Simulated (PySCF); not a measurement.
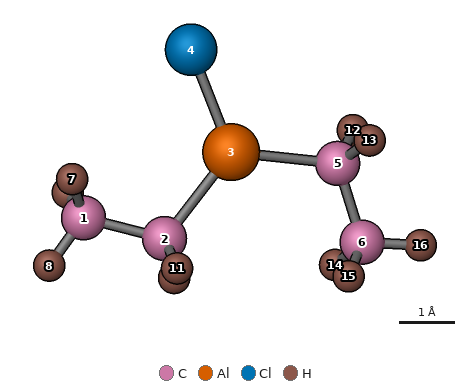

*The input geometry (ball-and-stick view, seen at a tilt; atoms are numbered from 1 in the order of the input). Sticks mark near contacts.*

Bond lengths as drawn: Al–C 2.01 to 2.02 Å, Al–Cl 2.03 Å, C–C 1.53 to 1.54 Å and C–H 1.09 to 1.10 Å.

## Geometry relaxation of C4H10AlCl

The run: geometry relaxation of C4H10AlCl (aluminum, chlorodiethyl-). Method and program: PBE0-D3(BJ)/def2-SVP geometry optimisation, gas phase (PySCF 2.14.0).

Input:
```
{"job": {"xc": "PBE0", "basis": "def2-SVP", "d3": "d3bj", "grid": 1, "kind": "geom"}, "charge": 0, "multiplicity": 1}
C      2.671002    -0.564588     0.555972
C      1.380769    -0.314503    -0.240412
Al    -0.085086     0.520728     0.861724
Cl     0.341533     1.295600     2.694186
C     -1.976817     0.642195     0.198293
C     -2.220491    -0.035799    -1.156559
H      3.039985     0.361659     0.996481
H      3.455385    -0.973231    -0.082164
H      2.491656    -1.268748     1.367994
H      1.041823    -1.260882    -0.681088
H      1.620550     0.322321    -1.103069
H     -2.669907     0.219031     0.940681
H     -2.269335     1.700597     0.123508
H     -2.027675    -1.104885    -1.092134
H     -1.558776     0.374578    -1.917409
H     -3.249813     0.103815    -1.488826
```

The first line tells a small driver script what to run in PySCF; the rest is the geometry in Å.

Launch command:
```bash
OMP_NUM_THREADS=1 python <driver script> task.json out
```

Output:
```
step   0  E = -860.36442034  max force = 0.042928
step   1  E = -860.36988446  max force = 0.005777
step   2  E = -860.37031804  max force = 0.002035
step   3  E = -860.37034873  max force = 0.000906
step   4  E = -860.37036759  max force = 0.000774
step   5  E = -860.37035810  max force = 0.001420
step   6  E = -860.37035669  max force = 0.001161
step   7  E = -860.37036354  max force = 0.000519
step   8  E = -860.37036454  max force = 0.000674
step   9  E = -860.37036609  max force = 0.000605
step  10  E = -860.37036713  max force = 0.000536
step  11  E = -860.37036800  max force = 0.000457
step  12  E = -860.37036872  max force = 0.000410
optimisation converged
```

Trajectory as extended XYZ (Å, eV, eV/Å), 13 frames, from step=0 to step=12:
```
16
Properties=species:S:1:pos:R:3:forces:R:3 step=0 energy=-23411.70836
C     2.6710   -0.5646    0.5560   -0.5885   0.1438  -0.3611
C     1.3808   -0.3145   -0.2404    0.0118   0.2438   0.8344
Al   -0.0851    0.5207    0.8617   -0.6589  -0.8341  -2.2075
Cl    0.3415    1.2956    2.6942    0.4154   0.5690   1.4165
C    -1.9768    0.6422    0.1983    0.4680  -0.1918  -0.0895
C    -2.2205   -0.0358   -1.1566    0.1958   0.3243   0.6562
H     3.0400    0.3617    0.9965    0.2193   0.2596   0.2080
H     3.4554   -0.9732   -0.0822    0.3364  -0.1640  -0.1516
H     2.4917   -1.2688    1.3680    0.0643  -0.2474   0.3363
H     1.0418   -1.2609   -0.6811   -0.2781  -0.1587  -0.0883
H     1.6205    0.3223   -1.1031   -0.1499   0.2404  -0.1832
H    -2.6699    0.2190    0.9407   -0.0070  -0.0226   0.2425
H    -2.2693    1.7006    0.1235    0.0579   0.2196   0.1093
H    -2.0277   -1.1049   -1.0921    0.0492  -0.4702  -0.1033
H    -1.5588    0.3746   -1.9174    0.2079   0.0914  -0.4208
H    -3.2498    0.1038   -1.4888   -0.3438  -0.0030  -0.1979
16
Properties=species:S:1:pos:R:3:forces:R:3 step=1 energy=-23411.85705
C     2.6704   -0.6119    0.7267    0.0271   0.0120   0.0489
C     1.3909   -0.3787   -0.0691   -0.1851  -0.0410  -0.2913
Al   -0.1502    0.4839    0.7802    0.2971  -0.0005   0.2103
Cl    0.2635    1.3049    2.7036   -0.1146   0.0129  -0.0555
C    -1.9481    0.6859    0.0408   -0.1376   0.0588   0.0607
C    -2.2210    0.0251   -1.3107    0.0322  -0.0496  -0.0341
H     3.0564    0.3214    1.1659   -0.0173  -0.0081   0.0031
H     3.4735   -1.0361    0.0992   -0.0399   0.0162   0.0263
H     2.5108   -1.3102    1.5638   -0.0143   0.0228  -0.0056
H     1.0276   -1.3283   -0.5131    0.0358   0.0563   0.0127
H     1.6033    0.2560   -0.9564    0.0053  -0.0553   0.0368
H    -2.6508    0.3031    0.8086    0.0525   0.0184  -0.0569
H    -2.1755    1.7701   -0.0049    0.0512  -0.0731   0.0100
H    -2.0474   -1.0641   -1.2779   -0.0173   0.0407  -0.0101
H    -1.5678    0.4234   -2.1055   -0.0237  -0.0060   0.0283
H    -3.2622    0.1743   -1.6454    0.0486  -0.0045   0.0163
16
Properties=species:S:1:pos:R:3:forces:R:3 step=2 energy=-23411.86884
C     2.6500   -0.6168    0.7008    0.0287  -0.0041   0.0277
C     1.3656   -0.3770   -0.0847   -0.0384   0.0075  -0.1047
Al   -0.1368    0.4951    0.8105    0.0295   0.0277   0.0976
Cl    0.1884    1.3481    2.7343    0.0017  -0.0225  -0.0780
C    -1.9293    0.6842    0.0571   -0.0600  -0.0126   0.0096
C    -2.1781    0.0181   -1.2966    0.0211   0.0016   0.0055
H     3.0433    0.3151    1.1356    0.0084   0.0008  -0.0003
H     3.4447   -1.0478    0.0699    0.0103  -0.0027   0.0153
H     2.4893   -1.3100    1.5412    0.0015  -0.0010   0.0046
H     0.9894   -1.3218   -0.5232   -0.0102   0.0128   0.0265
H     1.5713    0.2547   -0.9735    0.0018  -0.0049   0.0185
H    -2.6367    0.2994    0.8161   -0.0029  -0.0019  -0.0115
H    -2.1576    1.7655    0.0071    0.0121   0.0008  -0.0038
H    -1.9995   -1.0690   -1.2613   -0.0017  -0.0003   0.0023
H    -1.5168    0.4200   -2.0814    0.0009   0.0010  -0.0008
H    -3.2137    0.1609   -1.6460   -0.0027  -0.0020  -0.0085
16
Properties=species:S:1:pos:R:3:forces:R:3 step=3 energy=-23411.86968
C     2.6482   -0.6143    0.7015   -0.0117   0.0000   0.0085
C     1.3626   -0.3763   -0.0872    0.0154   0.0075  -0.0351
Al   -0.1372    0.4965    0.8120   -0.0052   0.0221   0.0466
Cl    0.1932    1.3576    2.7283    0.0072  -0.0071  -0.0427
C    -1.9329    0.6806    0.0592   -0.0219  -0.0153   0.0152
C    -2.1732    0.0162   -1.2967    0.0164   0.0030   0.0011
H     3.0427    0.3187    1.1328   -0.0001   0.0030  -0.0031
H     3.4447   -1.0496    0.0758    0.0011  -0.0033   0.0001
H     2.4854   -1.3034    1.5450   -0.0015   0.0009   0.0030
H     0.9837   -1.3221   -0.5195   -0.0060  -0.0052   0.0133
H     1.5676    0.2522   -0.9776    0.0070  -0.0008   0.0070
H    -2.6416    0.2933    0.8152   -0.0056  -0.0035  -0.0086
H    -2.1622    1.7615    0.0088    0.0066   0.0059  -0.0004
H    -1.9912   -1.0703   -1.2626   -0.0006  -0.0041   0.0013
H    -1.5092    0.4221   -2.0772    0.0015  -0.0021  -0.0026
H    -3.2073    0.1560   -1.6520   -0.0029  -0.0010  -0.0037
16
Properties=species:S:1:pos:R:3:forces:R:3 step=4 energy=-23411.87019
C     2.6410   -0.6068    0.7046   -0.0250   0.0007  -0.0036
C     1.3569   -0.3743   -0.0904    0.0292   0.0023   0.0398
Al   -0.1395    0.5020    0.8131   -0.0310   0.0004  -0.0396
Cl    0.2083    1.3852    2.7107    0.0114   0.0247   0.0203
C    -1.9402    0.6707    0.0635    0.0246  -0.0090   0.0147
C    -2.1607    0.0099   -1.2974    0.0017   0.0033  -0.0078
H     3.0369    0.3303    1.1259   -0.0021   0.0015  -0.0020
H     3.4390   -1.0523    0.0882   -0.0047  -0.0024  -0.0077
H     2.4731   -1.2853    1.5560    0.0017   0.0046   0.0022
H     0.9745   -1.3247   -0.5080   -0.0011  -0.0136  -0.0112
H     1.5631    0.2452   -0.9858    0.0058  -0.0008  -0.0086
H    -2.6515    0.2756    0.8125   -0.0060  -0.0041  -0.0062
H    -2.1741    1.7506    0.0132   -0.0055   0.0044   0.0052
H    -1.9694   -1.0751   -1.2666    0.0001  -0.0043   0.0023
H    -1.4921    0.4256   -2.0688    0.0010  -0.0067  -0.0014
H    -3.1919    0.1420   -1.6646    0.0000  -0.0011   0.0035
16
Properties=species:S:1:pos:R:3:forces:R:3 step=5 energy=-23411.86993
C     2.6352   -0.5993    0.7098   -0.0176  -0.0009  -0.0124
C     1.3532   -0.3722   -0.0904    0.0164  -0.0064   0.0702
Al   -0.1422    0.5100    0.8115   -0.0240  -0.0157  -0.0730
Cl    0.2187    1.4197    2.6917    0.0082   0.0396   0.0407
C    -1.9459    0.6606    0.0653    0.0376   0.0018   0.0057
C    -2.1506    0.0022   -1.2993   -0.0080   0.0023  -0.0103
H     3.0331    0.3413    1.1214   -0.0026   0.0019  -0.0017
H     3.4332   -1.0540    0.0998   -0.0050  -0.0007  -0.0057
H     2.4643   -1.2678    1.5684    0.0009   0.0049   0.0019
H     0.9689   -1.3270   -0.4962    0.0032  -0.0082  -0.0186
H     1.5612    0.2378   -0.9914    0.0042  -0.0008  -0.0110
H    -2.6579    0.2568    0.8088   -0.0026  -0.0051  -0.0023
H    -2.1879    1.7389    0.0159   -0.0124   0.0003   0.0077
H    -1.9490   -1.0810   -1.2710   -0.0001  -0.0033   0.0038
H    -1.4806    0.4271   -2.0646    0.0005  -0.0078  -0.0001
H    -3.1803    0.1257   -1.6737    0.0012  -0.0020   0.0053
16
Properties=species:S:1:pos:R:3:forces:R:3 step=6 energy=-23411.86990
C     2.6330   -0.5937    0.7149   -0.0008  -0.0035  -0.0109
C     1.3525   -0.3706   -0.0877   -0.0063  -0.0134   0.0572
Al   -0.1441    0.5163    0.8084   -0.0025  -0.0182  -0.0597
Cl    0.2210    1.4449    2.6790    0.0019   0.0370   0.0275
C    -1.9485    0.6545    0.0640    0.0256   0.0087  -0.0036
C    -2.1463   -0.0046   -1.3015   -0.0107   0.0020  -0.0080
H     3.0316    0.3489    1.1209   -0.0012   0.0025  -0.0012
H     3.4305   -1.0530    0.1075   -0.0027   0.0009   0.0007
H     2.4613   -1.2569    1.5775   -0.0002   0.0040   0.0022
H     0.9687   -1.3281   -0.4884    0.0047   0.0019  -0.0144
H     1.5624    0.2334   -0.9926    0.0016  -0.0007  -0.0059
H    -2.6597    0.2458    0.8055    0.0023  -0.0057   0.0004
H    -2.1972    1.7313    0.0146   -0.0125  -0.0038   0.0069
H    -1.9382   -1.0866   -1.2732   -0.0009  -0.0018   0.0046
H    -1.4775    0.4244   -2.0655    0.0000  -0.0069   0.0008
H    -3.1762    0.1129   -1.6774    0.0017  -0.0032   0.0035
16
Properties=species:S:1:pos:R:3:forces:R:3 step=7 energy=-23411.87008
C     2.6346   -0.5908    0.7187    0.0169  -0.0041  -0.0002
C     1.3548   -0.3699   -0.0837   -0.0267  -0.0187   0.0182
Al   -0.1448    0.5188    0.8050    0.0182  -0.0033  -0.0136
Cl    0.2155    1.4576    2.6742   -0.0030   0.0203  -0.0090
C    -1.9481    0.6524    0.0605    0.0027   0.0087  -0.0122
C    -2.1480   -0.0091   -1.3037   -0.0070   0.0012  -0.0014
H     3.0326    0.3527    1.1230    0.0015   0.0029  -0.0006
H     3.4314   -1.0504    0.1107    0.0010   0.0018   0.0071
H     2.4640   -1.2528    1.5823   -0.0008   0.0023   0.0031
H     0.9730   -1.3288   -0.4843    0.0029   0.0120  -0.0066
H     1.5654    0.2321   -0.9902   -0.0014  -0.0028   0.0033
H    -2.6578    0.2430    0.8034    0.0060  -0.0049   0.0002
H    -2.2002    1.7285    0.0106   -0.0087  -0.0051   0.0067
H    -1.9382   -1.0907   -1.2740   -0.0019  -0.0014   0.0043
H    -1.4816    0.4196   -2.0700    0.0001  -0.0048   0.0008
H    -3.1790    0.1066   -1.6766    0.0002  -0.0043  -0.0002
16
Properties=species:S:1:pos:R:3:forces:R:3 step=8 energy=-23411.87011
C     2.6358   -0.5872    0.7229    0.0225  -0.0038   0.0043
C     1.3567   -0.3693   -0.0807   -0.0347  -0.0229  -0.0001
Al   -0.1454    0.5214    0.8013    0.0291   0.0050   0.0116
Cl    0.2124    1.4709    2.6670   -0.0061   0.0116  -0.0285
C    -1.9486    0.6496    0.0576   -0.0087   0.0084  -0.0175
C    -2.1494   -0.0137   -1.3057   -0.0049   0.0018   0.0020
H     3.0331    0.3575    1.1251    0.0019   0.0030  -0.0007
H     3.4329   -1.0478    0.1160    0.0026   0.0022   0.0099
H     2.4653   -1.2472    1.5881   -0.0012   0.0019   0.0030
H     0.9766   -1.3296   -0.4801    0.0023   0.0157  -0.0019
H     1.5680    0.2301   -0.9889   -0.0015  -0.0021   0.0069
H    -2.6566    0.2392    0.8016    0.0081  -0.0052   0.0012
H    -2.2038    1.7249    0.0072   -0.0067  -0.0058   0.0060
H    -1.9374   -1.0950   -1.2751   -0.0022  -0.0009   0.0047
H    -1.4851    0.4153   -2.0736   -0.0005  -0.0041   0.0008
H    -3.1813    0.0996   -1.6767   -0.0001  -0.0048  -0.0019
16
Properties=species:S:1:pos:R:3:forces:R:3 step=9 energy=-23411.87015
C     2.6369   -0.5861    0.7246    0.0174  -0.0021   0.0044
C     1.3579   -0.3694   -0.0799   -0.0282  -0.0227  -0.0002
Al   -0.1451    0.5217    0.7996    0.0259   0.0079   0.0160
Cl    0.2105    1.4747    2.6641   -0.0051   0.0103  -0.0311
C    -1.9486    0.6486    0.0563   -0.0085   0.0069  -0.0179
C    -2.1510   -0.0150   -1.3065   -0.0038   0.0016   0.0025
H     3.0335    0.3592    1.1263    0.0012   0.0028  -0.0007
H     3.4346   -1.0468    0.1187    0.0025   0.0018   0.0085
H     2.4663   -1.2455    1.5902   -0.0012   0.0023   0.0027
H     0.9787   -1.3300   -0.4789    0.0011   0.0124  -0.0019
H     1.5695    0.2293   -0.9885   -0.0003  -0.0010   0.0066
H    -2.6555    0.2382    0.8013    0.0078  -0.0052   0.0013
H    -2.2045    1.7238    0.0060   -0.0062  -0.0043   0.0066
H    -1.9387   -1.0961   -1.2759   -0.0019  -0.0016   0.0045
H    -1.4878    0.4140   -2.0753   -0.0006  -0.0043   0.0004
H    -3.1835    0.0980   -1.6761   -0.0002  -0.0047  -0.0019
16
Properties=species:S:1:pos:R:3:forces:R:3 step=10 energy=-23411.87018
C     2.6375   -0.5858    0.7252    0.0116  -0.0009   0.0028
C     1.3585   -0.3695   -0.0798   -0.0209  -0.0214   0.0048
Al   -0.1448    0.5216    0.7990    0.0214   0.0075   0.0125
Cl    0.2097    1.4756    2.6629   -0.0036   0.0119  -0.0276
C    -1.9486    0.6483    0.0559   -0.0061   0.0058  -0.0172
C    -2.1518   -0.0153   -1.3068   -0.0035   0.0015   0.0020
H     3.0338    0.3597    1.1268    0.0005   0.0028  -0.0007
H     3.4356   -1.0464    0.1199    0.0022   0.0013   0.0068
H     2.4665   -1.2450    1.5910   -0.0012   0.0026   0.0027
H     0.9796   -1.3301   -0.4787    0.0002   0.0085  -0.0028
H     1.5700    0.2290   -0.9885    0.0007   0.0001   0.0053
H    -2.6550    0.2379    0.8013    0.0073  -0.0053   0.0014
H    -2.2046    1.7234    0.0057   -0.0063  -0.0030   0.0071
H    -1.9395   -1.0964   -1.2763   -0.0016  -0.0022   0.0043
H    -1.4890    0.4138   -2.0759   -0.0005  -0.0045   0.0002
H    -3.1844    0.0977   -1.6759   -0.0001  -0.0045  -0.0015
16
Properties=species:S:1:pos:R:3:forces:R:3 step=11 energy=-23411.87020
C     2.6380   -0.5853    0.7260    0.0073  -0.0002   0.0016
C     1.3590   -0.3696   -0.0797   -0.0152  -0.0206   0.0080
Al   -0.1445    0.5216    0.7983    0.0171   0.0066   0.0084
Cl    0.2091    1.4766    2.6616   -0.0020   0.0138  -0.0235
C    -1.9486    0.6480    0.0555   -0.0040   0.0050  -0.0165
C    -2.1526   -0.0156   -1.3070   -0.0032   0.0012   0.0014
H     3.0339    0.3604    1.1274    0.0000   0.0026  -0.0007
H     3.4365   -1.0460    0.1212    0.0015   0.0010   0.0055
H     2.4668   -1.2443    1.5918   -0.0011   0.0029   0.0025
H     0.9805   -1.3303   -0.4785   -0.0004   0.0058  -0.0033
H     1.5707    0.2287   -0.9885    0.0015   0.0008   0.0045
H    -2.6545    0.2375    0.8014    0.0067  -0.0055   0.0015
H    -2.2048    1.7230    0.0053   -0.0063  -0.0020   0.0075
H    -1.9402   -1.0967   -1.2767   -0.0014  -0.0026   0.0042
H    -1.4903    0.4136   -2.0765   -0.0005  -0.0048   0.0001
H    -3.1855    0.0973   -1.6756    0.0000  -0.0043  -0.0012
16
Properties=species:S:1:pos:R:3:forces:R:3 step=12 energy=-23411.87022
C     2.6384   -0.5848    0.7267    0.0045   0.0003   0.0012
C     1.3596   -0.3697   -0.0796   -0.0119  -0.0203   0.0095
Al   -0.1442    0.5216    0.7976    0.0137   0.0066   0.0062
Cl    0.2086    1.4777    2.6601   -0.0010   0.0150  -0.0211
C    -1.9486    0.6476    0.0550   -0.0024   0.0045  -0.0153
C    -2.1534   -0.0160   -1.3073   -0.0030   0.0008   0.0011
H     3.0339    0.3611    1.1280   -0.0003   0.0027  -0.0006
H     3.4374   -1.0455    0.1226    0.0014   0.0007   0.0045
H     2.4669   -1.2436    1.5927   -0.0009   0.0031   0.0026
H     0.9814   -1.3306   -0.4782   -0.0007   0.0039  -0.0036
H     1.5715    0.2283   -0.9885    0.0022   0.0015   0.0037
H    -2.6540    0.2371    0.8014    0.0064  -0.0055   0.0012
H    -2.2050    1.7226    0.0050   -0.0063  -0.0013   0.0078
H    -1.9410   -1.0971   -1.2771   -0.0012  -0.0029   0.0041
H    -1.4916    0.4132   -2.0772   -0.0003  -0.0048  -0.0003
H    -3.1865    0.0968   -1.6753   -0.0002  -0.0042  -0.0009
```

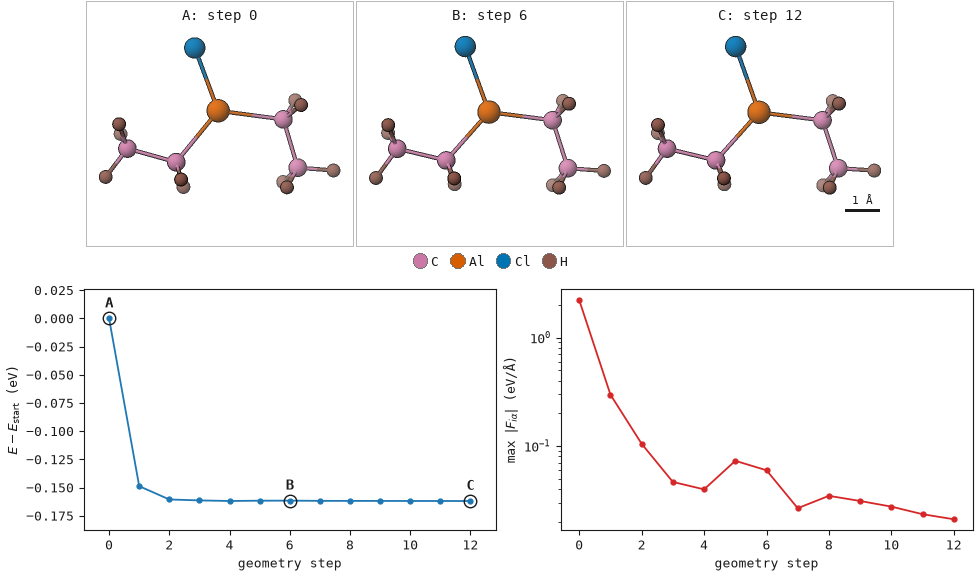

*Frames of the relaxation (ball-and-stick view, seen on its broad side) above the curves, on which the letters mark them (steps are counted from 0).*

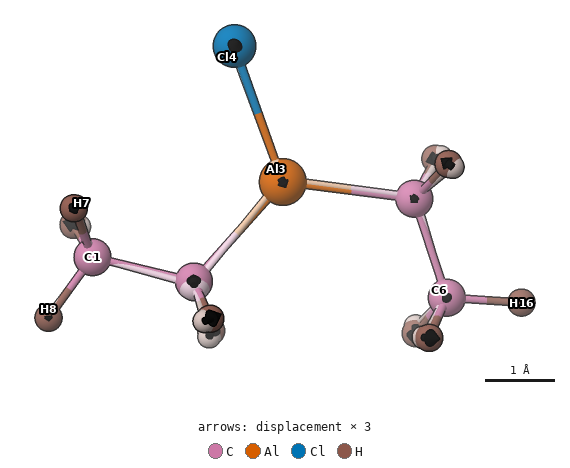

*Start (faint) and end (solid) with the displacements as black arrows, magnified 3 times (ball-and-stick view, seen on its broad side). The two geometries are laid on each other by the best rigid fit.*

The largest moves after the best rigid fit, 0.13 Å, are those of H10 and H14. By element the largest moves are H 0.13 Å, Cl 0.09 Å, C 0.08 Å, Al 0.06 Å. Among the contacts that change: Al3–Cl4 2.035 → 2.123 Å, C2–Al3 2.015 → 1.956 Å, Al3–C5 2.008 → 1.955 Å, C1–H7 1.090 → 1.101 Å. Among the angles that change: C1–C2–Al3 113.3° → 118.1°, Al3–C2–H11 110.4° → 105.6°, Al3–C2–H10 110.6° → 107.1°. The energy falls by 0.162 eV in 12 geometry steps. The largest force component goes from 2.2 to 0.021 eV/Å. (Atoms are counted from 1 in the order of the input.)

Key numbers:

- outcome: converged
- total energy: −860.370369 hartree
- dipole moment: 2.02 D
- point group: C1
- hardware: 1 CPU thread, shared host
- wall time: 3 min
- peak memory: 0.64 GiB

Hardware: one thread of Arm Neoverse N1. The machine was shared with other jobs.
